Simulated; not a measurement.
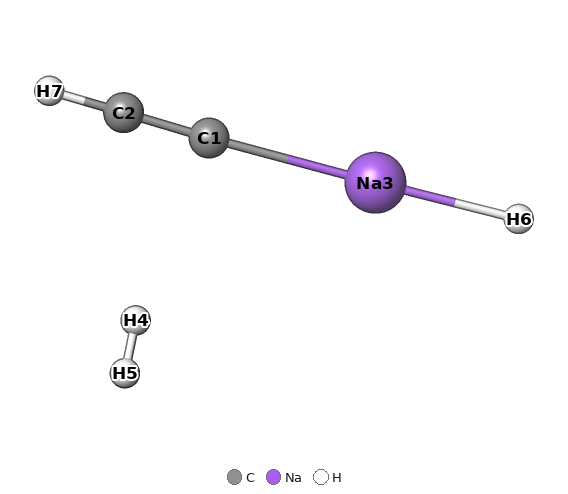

Atoms carry their numbers in the input. State: charge −1, singlet. Computed geometry: PBE0-D4/def2-TZVPD optimisation. No frequency run is at hand to confirm it as a minimum.

What is the geometry at C1?

C1 has 2 neighbours (C2 at 1.23, Na3 at 2.38 Å); the arrangement is linear.

What is the geometry at C2?

C2 has 2 neighbours (C1 at 1.23, H7 at 1.07 Å); the arrangement is linear.

Describe the coordination of atom 3.

Na3 has 2 neighbours (C1 at 2.38, H6 at 2.04 Å); the arrangement is linear.

Time and hardware: the PBE0-D4/def2-TZVPD run behind this (7 atoms in its input) took 31 s of wall time on 2 threads of Arm Neoverse V2. The host was shared, and the program was a development build.
